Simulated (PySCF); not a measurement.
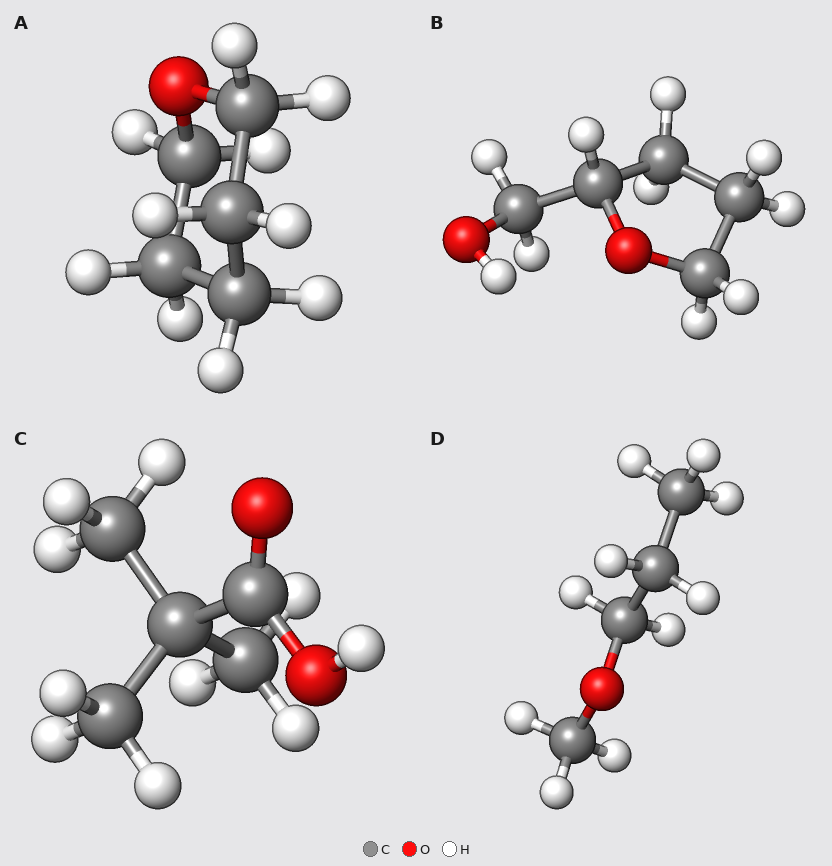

Figure drawn from computed geometries.

Which panel belongs to which SMILES?
(1) CCCOC
(2) CC(C)(C)C(=O)O
(3) OC[C@@H]1CCCO1
(4) C1CCOCC1

Answer. A is (4), B is (3), C is (2), D is (1).

Time and hardware: 4 timed runs behind this (inputs of 15 to 17 atoms) needed 24 s to 1.9 min of wall time each, on one thread (processor not recorded).
